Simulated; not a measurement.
# C2H6O3S (dimethyl sulfite) at CCSD/6-31G(d) (spherical functions)

What is the energy change on altering one bond length of C2H6O3S (dimethyl sulfite) at CCSD/6-31G* (spherical functions)? 

The results are computed with an electronic-structure code.

59 further runs of the same task are left out: 59 set aside as unsound or not needed.

### Step 1. The system as given

C2H6O3S: 12 atoms, total charge 0, spin state singlet. As SMILES, `COS(=O)OC`. The shape is that of a PBE0-D4/def2-TZVP optimisation. This is one conformer, not always the lowest.

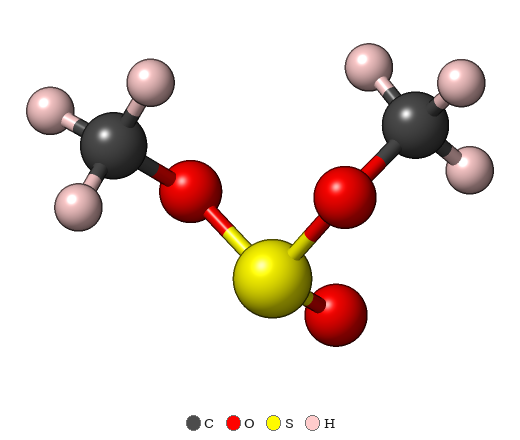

Viewed from a chosen angle; carbon dark grey, oxygen red, sulfur yellow, hydrogen pink.

### Step 2. The energy at CCSD/6-31G(d) (spherical functions)

Input file in.yaml:

```yaml
crystal:
  periodic: [false, false, false]
  atoms:
    - {symbol: C, position_ang: [-1.140150, -1.448190, 0.686670]}
    - {symbol: O, position_ang: [-0.338820, -1.161560, -0.455050]}
    - {symbol: S, position_ang: [1.199130, -0.739170, -0.113760]}
    - {symbol: O, position_ang: [1.781070, -0.580910, -1.422670]}
    - {symbol: O, position_ang: [0.939620, 0.723290, 0.515360]}
    - {symbol: C, position_ang: [0.489430, 1.751500, -0.374670]}
    - {symbol: H, position_ang: [-2.002510, -2.005860, 0.325640]}
    - {symbol: H, position_ang: [-1.471570, -0.526130, 1.170270]}
    - {symbol: H, position_ang: [-0.594160, -2.058900, 1.412250]}
    - {symbol: H, position_ang: [1.184730, 1.864290, -1.206450]}
    - {symbol: H, position_ang: [-0.506220, 1.519170, -0.756880]}
    - {symbol: H, position_ang: [0.459460, 2.662460, 0.219290]}
basis:
  gaussian: {orbitals: 6-31G_st_-spherical.json}
correlation: {method: ccsd, frozen_orbitals: {C: 1, H: 0, O: 1, S: 5}}
accuracy: high
scf: {omitted_lower_state_checks: [cluster_reference, increment]}
```

The basis set 6-31G* is read from a file made from the Basis Set Exchange's data (not shown).

Started as:

```sh
$ dft run in.yaml --threads 1 --pin off --max-ram 3480MiB --events-out events.jsonl --progress --plain --runs-dir runs
```

The log of the run:

```text
Warning: RAYON_NUM_THREADS=1 ignored (pool sized by the plan → 1); use --threads N
Functional definition: HF
  name "HF"
  exchange = exact_x
  correlation = 0
these checks for a lower state are left out or cut short: cluster_reference, increment
2414 factors; integrals over basis functions are off by at most 4.0e-9 eV
mean field evaluation 1: about -19076.7498 eV, gradient 4.8e1 eV
mean field evaluation 2: about -19076.9109 eV, gradient 4.8e1 eV
mean field evaluation 4: about -19081.4941 eV, gradient 5.1e0 eV
mean field evaluation 8: about -19081.5637 eV, gradient 4.2e-1 eV
mean field evaluation 16: about -19081.5644 eV, gradient 1.9e-8 eV
mean field -19081.56442581 eV, -701.2345586995 hartree, gradient 1.9e-8 eV, S^2 0.000000; 0 other end points of the search recorded, 0 dependent functions left out
10 core orbitals not correlated: weight in the atoms' cores, before any rotation towards them, 1.000 or more for the frozen orbitals, at most 0.000 for the correlated occupied ones
reference -19081.56442581 eV, -701.2345586995 hartree; 19, 19 occupied and 71, 71 virtual orbitals, 2414 factors
second order -25.20947378 eV of doubles, -0.00000000 eV of singles
cycle   1  -25.30393884 eV  change   -9.4e-2 eV  update   1.4e-1
cycle   2  -26.03923033 eV  change   -7.4e-1 eV  update   4.2e-2
cycle   3  -26.24777586 eV  change   -2.1e-1 eV  update   2.4e-2
cycle   4  -26.24434143 eV  change    3.4e-3 eV  update   6.5e-3
cycle   5  -26.24105948 eV  change    3.3e-3 eV  update   3.2e-3
cycle   6  -26.24188100 eV  change   -8.2e-4 eV  update   1.0e-3
cycle   7  -26.24121578 eV  change    6.7e-4 eV  update   3.3e-4
cycle   8  -26.24097709 eV  change    2.4e-4 eV  update   1.1e-4
cycle   9  -26.24103792 eV  change   -6.1e-5 eV  update   3.8e-5
cycle  10  -26.24104760 eV  change   -9.7e-6 eV  update   1.6e-5
cycle  11  -26.24104613 eV  change    1.5e-6 eV  update   6.0e-6
cycle  12  -26.24105365 eV  change   -7.5e-6 eV  update   2.4e-6
cycle  13  -26.24105469 eV  change   -1.0e-6 eV  update   8.8e-7
cycle  14  -26.24105572 eV  change   -1.0e-6 eV  update   3.4e-7
cycle  15  -26.24105613 eV  change   -4.1e-7 eV  update   1.4e-7
cycle  16  -26.24105613 eV  change    1.9e-9 eV  update   6.5e-8
cycle  17  -26.24105613 eV  change    2.5e-9 eV  update   4.1e-8
cycle  18  -26.24105600 eV  change    1.3e-7 eV  update   1.3e-7
cycle  19  -26.24105599 eV  change    1.2e-8 eV  update   3.1e-8
cycle  20  -26.24105599 eV  change   -7.4e-9 eV  update   9.6e-9
cycle  21  -26.24105599 eV  change    2.6e-9 eV  update   4.6e-9
Total energy: -19107.80548180 eV, -702.1988997204 hartree
Checks for a lower state left out: cluster_reference, increment
```

It took 39 s on 1 thread of Arm Neoverse V1, shared host; peak memory 0.77 GiB.

### Step 3. The distorted shape, same level

Input file input.yaml:

```yaml
crystal:
  periodic: [false, false, false]
  atoms:
    - {symbol: C, position_ang: [-1.576953, -0.959609, 0.106191]}
    - {symbol: O, position_ang: [-0.775623, -0.672979, -1.035529]}
    - {symbol: S, position_ang: [0.762327, -0.250589, -0.694239]}
    - {symbol: O, position_ang: [1.344267, -0.092329, -2.003149]}
    - {symbol: O, position_ang: [0.502817, 1.211871, -0.065119]}
    - {symbol: C, position_ang: [0.052627, 2.240081, -0.955149]}
    - {symbol: H, position_ang: [-2.439313, -1.517279, -0.254839]}
    - {symbol: H, position_ang: [-1.908373, -0.037549, 0.589791]}
    - {symbol: H, position_ang: [-0.594160, -2.058900, 1.412250]}
    - {symbol: H, position_ang: [0.747927, 2.352871, -1.786929]}
    - {symbol: H, position_ang: [-0.943023, 2.007751, -1.337359]}
    - {symbol: H, position_ang: [0.022657, 3.151041, -0.361189]}
basis:
  gaussian:
    orbitals: 6-31G_st_-spherical.json
correlation:
  method: ccsd
  frozen_orbitals: {C: 1, H: 0, O: 1, S: 5}
accuracy: high
scf:
  omitted_lower_state_checks: [cluster_reference, increment]
```

The basis set 6-31G* is read from a file made from the Basis Set Exchange's data (not shown).

Started as:

```sh
$ dft run input.yaml --threads 1 --pin off --max-ram 3480MiB --events-out events.jsonl --progress --plain --runs-dir runs
```

The log of the run:

```text
Warning: RAYON_NUM_THREADS=1 ignored (pool sized by the plan → 1); use --threads N
[... 4 set-up lines as earlier in the session ...]
these checks for a lower state are left out or cut short: cluster_reference, increment
2416 factors; integrals over basis functions are off by at most 3.9e-9 eV
mean field evaluation 1: about -19072.7611 eV, gradient 4.7e1 eV
mean field evaluation 2: about -19072.9210 eV, gradient 4.7e1 eV
mean field evaluation 4: about -19077.5441 eV, gradient 5.2e0 eV
mean field evaluation 8: about -19077.6243 eV, gradient 4.8e-1 eV
mean field evaluation 16: about -19077.6254 eV, gradient 1.9e-8 eV
mean field -19077.62540912 eV, -701.0898025063 hartree, gradient 1.9e-8 eV, S^2 0.000000; 0 other end points of the search recorded, 0 dependent functions left out; unrestricted orbitals would lower it
10 core orbitals not correlated: weight in the atoms' cores, before any rotation towards them, 1.000 or more for the frozen orbitals, at most 0.000 for the correlated occupied ones
reference -19077.62540912 eV, -701.0898025063 hartree; 19, 19 occupied and 71, 71 virtual orbitals, 2416 factors
second order -25.72365232 eV of doubles, -0.00000000 eV of singles
cycle   1  -25.82027749 eV  change   -9.7e-2 eV  update   1.6e-1
cycle   2  -26.72503068 eV  change   -9.0e-1 eV  update   5.8e-2
cycle   3  -27.03651066 eV  change   -3.1e-1 eV  update   3.3e-2
cycle   4  -27.02571310 eV  change    1.1e-2 eV  update   8.2e-3
cycle   5  -27.01797283 eV  change    7.7e-3 eV  update   3.4e-3
cycle   6  -27.01908809 eV  change   -1.1e-3 eV  update   1.2e-3
cycle   7  -27.01894002 eV  change    1.5e-4 eV  update   4.9e-4
cycle   8  -27.01849476 eV  change    4.5e-4 eV  update   2.1e-4
cycle   9  -27.01855718 eV  change   -6.2e-5 eV  update   8.6e-5
cycle  10  -27.01871373 eV  change   -1.6e-4 eV  update   3.4e-5
cycle  11  -27.01868098 eV  change    3.3e-5 eV  update   1.7e-5
cycle  12  -27.01868952 eV  change   -8.5e-6 eV  update   6.9e-6
cycle  13  -27.01868837 eV  change    1.1e-6 eV  update   2.6e-6
cycle  14  -27.01868716 eV  change    1.2e-6 eV  update   1.1e-6
cycle  15  -27.01868749 eV  change   -3.4e-7 eV  update   4.6e-7
cycle  16  -27.01868802 eV  change   -5.2e-7 eV  update   2.1e-7
cycle  17  -27.01868808 eV  change   -6.2e-8 eV  update   9.5e-8
cycle  18  -27.01868809 eV  change   -1.2e-8 eV  update   5.2e-8
cycle  19  -27.01868789 eV  change    2.0e-7 eV  update   1.5e-7
cycle  20  -27.01868794 eV  change   -4.4e-8 eV  update   3.4e-8
cycle  21  -27.01868794 eV  change   -6.8e-9 eV  update   1.2e-8
cycle  22  -27.01868795 eV  change   -4.5e-9 eV  update   4.7e-9
cycle  23  -27.01868795 eV  change   -1.3e-9 eV  update   2.0e-9
Total energy: -19104.64409707 eV, -702.0827209746 hartree
Checks for a lower state left out: cluster_reference, increment
```

It took 42 s on 1 thread of Arm Neoverse V1, shared host; peak memory 0.77 GiB.

### Step 4. Summary of results

At CCSD/6-31G* (spherical functions), 10 core orbitals frozen:

| quantity | value |
| --- | --- |
| first shape: total energy | -702.19890 Eh |
| first shape: correlation energy (10 core orbitals frozen) | -964.3 mEh |
| first shape: T1 diagnostic | 0.016 |
| distorted shape: total energy | -702.08272 Eh |
| distorted shape: correlation energy (10 core orbitals frozen) | -992.9 mEh |
| distorted shape: T1 diagnostic | 0.018 |
| energy change with the C1–H9 bond stretched from 1.094 to 1.970 Å | 3.161 eV |

In words: One bond (distorted shape) is far stretched, which a spin-restricted single reference describes badly; a broken-symmetry solution may lie lower. With the C1–H9 bond stretched from 1.094 to 1.970 Å the energy rises by 3.16 eV (73 kcal/mol). The first shape isn't relaxed at this level, so the change isn't measured from a minimum. A restricted reference can't describe the breaking bond well at this length. The restricted solution (distorted shape) is unstable to spin breaking: an unrestricted one lies lower.
